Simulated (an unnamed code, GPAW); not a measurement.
# Ballistic transport through CN in line between two Al chains, from relaxation to T(E), part 2 of 4

Wanted: T(E) of CN in line between two Al chains at a relaxed geometry in two programs, beside the unrelaxed structure.

GPAW 26.7.0 and the unnamed code; unnamed-code plane waves; relaxation of the junction with the lead ends held; PAW set soft_1 (the session's first sound run).

So far. Step 2 (Relaxing the atoms): The relaxation lowered the energy of the cell by 1.09 eV.

## 3. Plane waves, PBE

A plane-wave run comes first: its basis does not favour the atoms, so it serves as the reference for the orbital bases.

This step: unnamed-code plane waves; Landauer transmission by layers, zero bias; PAW set soft_1 (unnamed code).

The input, input.yaml:

```yaml
crystal:
  lattice:
    - [9.0, 0.0, 0.0]
    - [0.0, 9.0, 0.0]
    - [0.0, 0.0, 35.8667]
  atoms:
    - { symbol: Al, position: [0.5, 0.5, 0.033457218] }
    - { symbol: Al, position: [0.5, 0.5, 0.1003716539] }
    - { symbol: Al, position: [0.5, 0.5, 0.1672860899] }
    - { symbol: Al, position: [0.5, 0.5, 0.2342005258] }
    - { symbol: Al, position: [0.5, 0.5, 0.3011149618] }
    - { symbol: Al, position: [0.4397823946, 0.4482539764, 0.3708602492] }
    - { symbol: Al, position: [0.5719922319, 0.5347401866, 0.431775961] }
    - { symbol: C, position: [0.4998076982, 0.4911612884, 0.4844159238] }
    - { symbol: "N", position: [0.4944868918, 0.4904264587, 0.5176532687] }
    - { symbol: Al, position: [0.4573033579, 0.5503539111, 0.5681995564] }
    - { symbol: Al, position: [0.5391533161, 0.4059208634, 0.6304027429] }
    - { symbol: Al, position: [0.5, 0.5, 0.6988850382] }
    - { symbol: Al, position: [0.5, 0.5, 0.7657994742] }
    - { symbol: Al, position: [0.5, 0.5, 0.8327139101] }
    - { symbol: Al, position: [0.5, 0.5, 0.8996283461] }
    - { symbol: Al, position: [0.5, 0.5, 0.966542782] }
kpoints:
  mp_grid: { grid: [1, 1, 2] }
hamiltonian:
  xc: pbe
  pseudopotentials: { kind: paw, paw: { folder: soft_1 } }
scf:
  occupations: { method: fermi_dirac, width: 0.1 }
output:
  transmission:
    leads: [[0, 1]]
    e_range: [-2, 2]
    de: 0.025
    kmesh: [1, 1]
    reduced_basis: true
  write_potential: true
  write_density: true
  volumetric_format: npy
```

Run with:

```
$ dft run input.yaml --threads 4 --pin off --max-ram 8192MiB --backend cpu --events-out ev --progress --plain --runs-dir out
```

Numbers of over 12 decimals in the logs are rounded to 6 here.

The log of the run:

```text
[...]
Crystal: 16 atoms, lattice volume = 2905.203 Å³
Basis set: ecut = 420 eV, 56771 PW (Γ)
Bands: 42, of which v1, the nominal top of the filled ones, is band 26 counted from 1 (25 counted from 0)
Symmetry: 1 space group operations
[...]
k-points: 2
[...]
SCF iter   1: F=—  HF=-8138.617886 eV  |F-HF|=—  |Δ(HF+E_count)|=         —  Δρ=2.38e-2  dr2=4.08e1  ethr=3.10e-3  ⟨swp⟩=7.0  Hψ=459  notcnv=0
[...]
SCF iter  11: F=-8133.334170 eV  HF=-8133.334170 eV  |F-HF|=4.04e-8  |Δ(HF+E_count)|=   6.91e-8  Δρ=8.02e-7  dr2=7.57e-8  ethr=1.96e-10  ⟨swp⟩=11.5  Hψ=353  notcnv=0
SCF 1 converged in 11 iterations: F = -8133.334170 eV  dr2 = 7.57e-8
[...]
transmission: 45 of 270 steps passed
transmission: 90 of 270 steps passed
[...]
transmission: 270 of 270 steps passed
WARN: The output density's exchange-correlation potential varies sharply where the density is thin. Do not read a vacuum level from v_tot or v_xc, or from such a field of the output density. On a cell that repeats whose density bears no net charge and no dipole along the vacuum's axis use v_es (v_loc + v_h of the components); under efield.dipole_correction with no amplitude use v_es + v_field, which holds any externa [...]
SCF converged after 11 iterations
Free energy (F): -8133.334170 eV
[...]
Internal energy: -8132.660540 eV  (E = F + TS)
E sigma→0 (E₀):  -8132.997355 eV
Entropy (-TS):   -0.673630 eV (-42.102 meV/atom)
Fermi energy:    -2.986956 eV
[...]
--- Band table (eV) ---
  k-point 0: bands = [... 22 lower, -3.2071, -3.2026, -3.0871, -3.0702, -2.7881, -2.7645, -2.6973, -2.6612, ... 12 higher]
  k-point 1: bands = [... 22 lower, -3.2312, -3.2250, -3.0220, -3.0111, -2.9147, -2.8816, -2.5107, -2.4712, ... 12 higher]
--- Transmission ---
  basis      : 717 plane waves across, 45 finite elements along
  points     : 1, standing for a mesh of 1 x 1
  filling    : by the input's occupations and mesh, since the crystals that have channels conduct as metals do. If one of these is a semiconductor, that mesh has misplaced its level
  energies   : 161 from -2.000000 to 2.000000 eV about the Fermi level, 0.025000 eV apart; the leads are filled to 0.000000 eV, and channels, transmission and decay are at 0.000000 eV
  crystal 0  : Al1, at the sites [0, 1], period 2.4000 Å, over 24.00 Å; its Hamiltonian steps by up to 4.0 meV
    offset         : up to 0.0000 Å between an atom of the period and one for which it stands
    filled         : 13.9 meV over the level at which it is neutral
    channels       : 2.000000e0 a spin
    conductance    : 1.9131e14 S/m² at 300 K; may be off by some 0.0 % by where its bands' edges are placed, 0.0 % from the distance to neutral
  junction   : crystal 0 to crystal 0, 0.70 to 34.16 Å
    transmission   : 7.392978e-1 a spin
    error estimate : 4.392155e-4 a spin from the reduction of the transverse basis, at the most 1.172609e-3 at 0.875000 eV
    conductance    : 7.0553e13 S/m² at 300 K (7.0554e13 on every other energy)
    error estimate : 0.0 % from the energy spacing and 0.0 % from band edges of the leads and from resonances (wavevectors taken as independent; lower de), 0.1 % from the reduction of the transverse basis, 3.2 % from the steps of its leads' Hamiltonians or their offsets (lay more layers), 5.6 % from the distance to neutral
    resistance     : 8.9466e-3 Ω µm² beyond half of each lead's own
```

Wall time 44 s (4 threads of Arm Neoverse V1, shared host); peak memory 2.2 GiB.

This step gave:

- free energy: -8133.3342 eV
- lead level: 0 eV from the Fermi level
- transmission at the Fermi level (one spin): 0.7393
- open channels of the lead at the Fermi level (one spin): 2
- step of the potential along the lead: 4 meV
- offset of the lead: 0 Å
- filling of the lead less its bulk value, in size: 13.9 meV
- conductance: 0.7376 G₀

One spin. The transmission, zone mean by energy, zero at the Fermi level:

```
energy (eV)  transmission, zone mean
     -2.000                    0.121
     -1.800                   0.0649
     -1.600                   0.0234
     -1.400                  0.00531
     -1.200                        0
     -1.000                        0
     -0.800                        0
     -0.600                        0
     -0.400                        0
     -0.200                    0.184
      0.000                    0.739
      0.200                     1.26
      0.400                     1.54
      0.600                     1.68
      0.800                     1.76
      1.000                     1.65
      1.200                     1.52
      1.400                     1.45
      1.600                     1.40
      1.800                     1.34
      2.000                     1.20
```

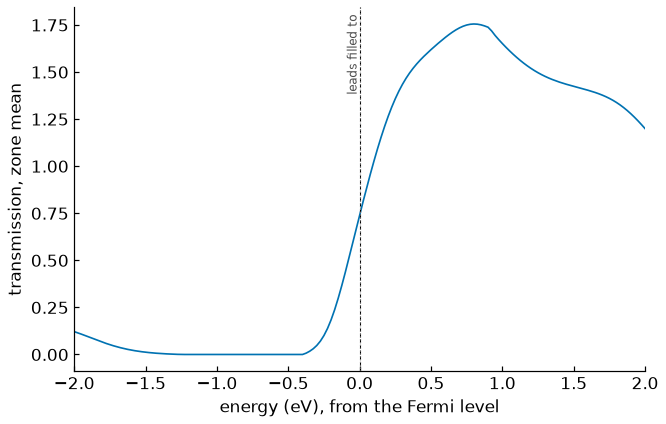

Transmission, zone mean, plotted against energy.

One spin. Table of open channels, zone mean by energy, zero at the Fermi level:

```
energy (eV)  open channels, zone mean
    -2.0000                         1
    -1.7500                         1
    -1.5000                         1
    -1.2500                         1
    -1.0000                         0
    -0.7500                         0
    -0.5000                         0
    -0.2500                         2
     0.0000                         2
     0.2500                         2
     0.5000                         2
     0.7500                         2
     1.0000                         3
     1.2500                         3
     1.5000                         3
     1.7500                         3
     2.0000                         3
```

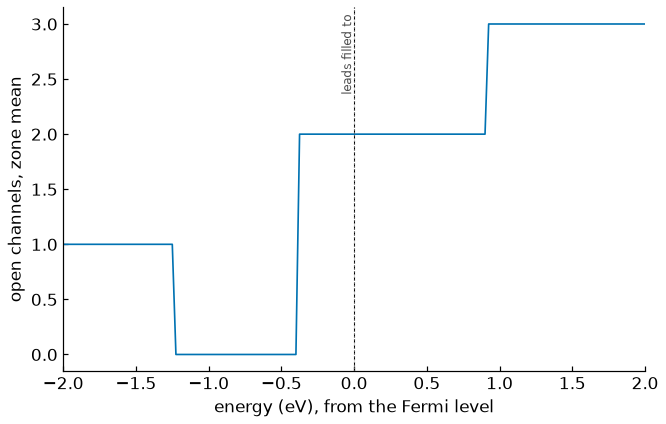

Open channels, zone mean against energy.

Crystal 0, spin -, k parallel (0, 0); distinct values, listed up to 1.5 1/Å. Im kz of the slowest decaying states against energy, zero at the Fermi level:

```
energy (eV)  decay 1 (Å⁻¹)  decay 2 (Å⁻¹)  decay 3 (Å⁻¹)  decay 4 (Å⁻¹)
     -2.000          0.672          0.672           1.15           1.26
     -1.500          0.557          0.557           1.09           1.21
     -1.000         0.0792          0.412          0.412           1.03
     -0.500          0.116          0.171          0.171          0.964
      0.000          0.119          0.894           1.03           1.12
      0.500         0.0931          0.817          0.966           1.06
      1.000          0.732          0.896          0.994           1.08
      1.500          0.636          0.819          0.925           1.02
      2.000          0.521          0.734          0.851          0.950
```

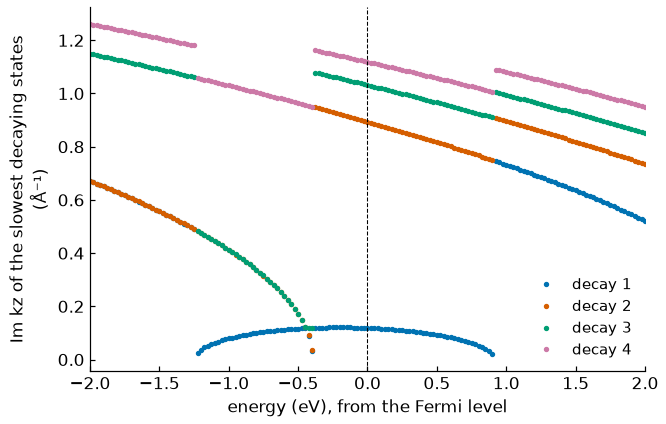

Im kz of the slowest decaying states, plotted against energy.

Crystal 0, spin -, k parallel (0, 0). Table of Re kz of states that move upwards by energy, zero at the Fermi level:

```
energy (eV)  channel 1 (Å⁻¹)  channel 2 (Å⁻¹)  channel 3 (Å⁻¹)
    -2.0000             1.13                -                -
    -1.7500             1.17                -                -
    -1.5000             1.22                -                -
    -1.2500             1.30                -                -
    -1.0000                -                -                -
    -0.7500                -                -                -
    -0.5000                -                -                -
    -0.2500            0.202            0.203                -
     0.0000            0.334            0.334                -
     0.2500            0.426            0.426                -
     0.5000            0.502            0.502                -
     0.7500            0.568            0.568                -
     1.0000            -1.26            0.627            0.627
     1.2500            -1.21            0.681            0.681
     1.5000            -1.17            0.731            0.731
     1.7500            -1.14            0.777            0.777
     2.0000            -1.11            0.821            0.822
```

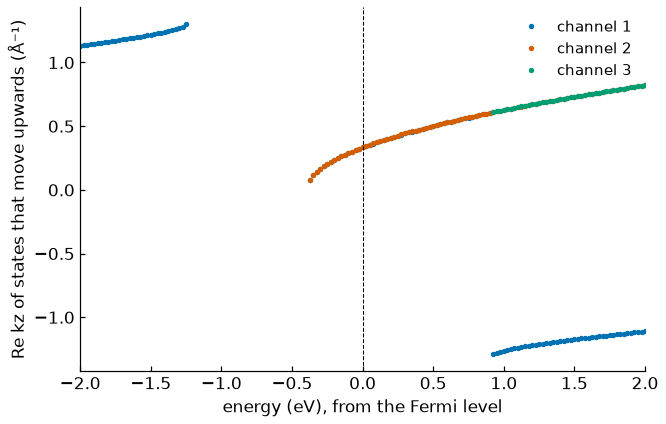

Re kz of states that move upwards, plotted against energy.

The electrostatic potential energy of an electron (with the applied field's), less the Fermi level, planar mean oscillates, so the rows of the table below give means over windows of 2.39 Å about each position, cut where the curve ends. Its first 14 maxima inside the range that stand out by 2 % of the span (Å: eV): 1.2: 3.19, 2.4: 3.82, 3.6: 3.18, 4.8: 3.82, 6.0: 3.19, 7.2: 3.83, 8.4: 3.18, 9.6: 3.75, 12.1: 3.70, 13.3: 3.04, 14.3: 3.5, 16.6: 3.49, 17.9: 3.33, 19.3: 3.40. Its first 14 minima: 0.9: 3.16, 1.5: 3.16, 3.3: 3.15, 3.9: 3.15, 5.7: 3.16, 6.3: 3.16, 8.1: 3.15, 8.7: 3.14, 11.1: 3.03, 13.0: 3.00, 13.6: 3.00, 15.8: 2.92, 17.3: 2.79, 18.5: 2.91.

Electrostatic potential energy of an electron (with the applied field's), less the Fermi level, planar mean against z; means over each step:

```
z (Å)  electrostatic potential energy of an electron (with the applied field's), less the Fermi level, planar mean (eV)
 1.20                                                                                                              3.41
 3.58                                                                                                              3.41
 5.97                                                                                                              3.41
 8.36                                                                                                              3.39
10.75                                                                                                              3.29
13.14                                                                                                              3.24
15.53                                                                                                              3.17
17.92                                                                                                              3.08
20.31                                                                                                              3.05
22.70                                                                                                              3.17
25.09                                                                                                              3.27
27.48                                                                                                              3.38
29.87                                                                                                              3.41
32.26                                                                                                              3.40
34.65                                                                                                              3.39
```

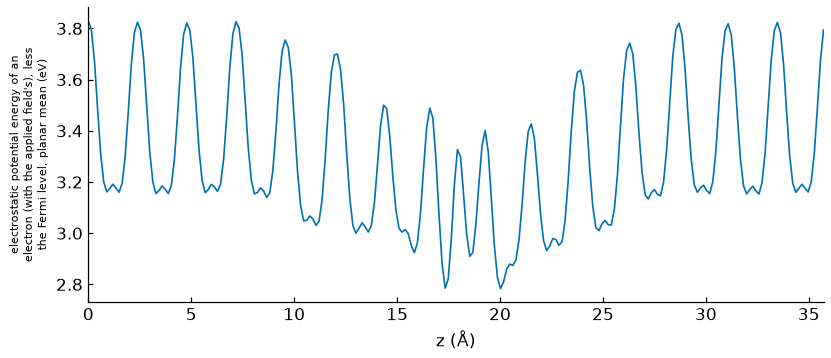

Electrostatic potential energy of an electron (with the applied field's), less the Fermi level, planar mean against z.

The valence density, planar mean oscillates, so the rows of the table below give means over windows of 2.39 Å about each position, cut where the curve ends. Its maxima inside the range that stand out by 2 % of the span (Å: e/Å³): 2.4: 0.0176, 4.8: 0.0176, 7.0: 0.0176, 9.4: 0.0176, 11.7: 0.0161, 14.5: 0.0197, 18.5: 0.0586, 21.2: 0.0190, 24.2: 0.0165, 26.5: 0.0176, 28.8: 0.0176, 31.1: 0.0176, 33.5: 0.0176. Its minima: 1.2: 0.0126, 3.6: 0.0126, 6.0: 0.0126, 8.4: 0.0128, 10.8: 0.0127, 13.2: 0.0133, 15.8: 0.0132, 20.0: 0.0123, 22.7: 0.0137, 25.1: 0.0128, 27.5: 0.0128, 29.9: 0.0126, 32.3: 0.0126, 34.7: 0.0126.

The valence density, planar mean by z; means over each step:

```
z (Å)  valence density, planar mean (e/Å³)
 1.20                               0.0154
 3.58                               0.0154
 5.97                               0.0154
 8.36                               0.0156
10.75                               0.0151
13.14                               0.0156
15.53                               0.0171
17.92                               0.0441
20.31                               0.0169
22.70                               0.0157
25.09                               0.0152
27.48                               0.0156
29.87                               0.0154
32.26                               0.0154
34.65                               0.0153
```

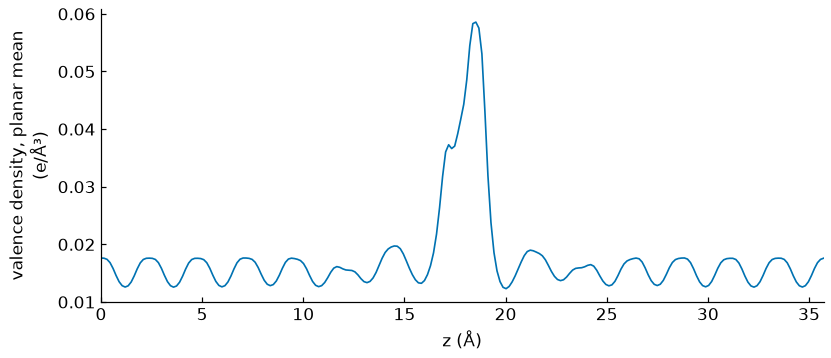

Valence density, planar mean against z.

The largest of the program's own error estimates on the conductance is 5.6 %. T at the Fermi level is 0.739 of 2 open channels a spin.

[end of part 2 of 4]

[Logs are printed without paths, hosts, clocks, repeated set-up lines and the standing remarks that a program may print on its own settings, such as how far it seeks lower states.]

[Hosts, paths, dates, database ids (printed as entryN), source tags and the programs' standing remarks are cut or masked in the printed files.]
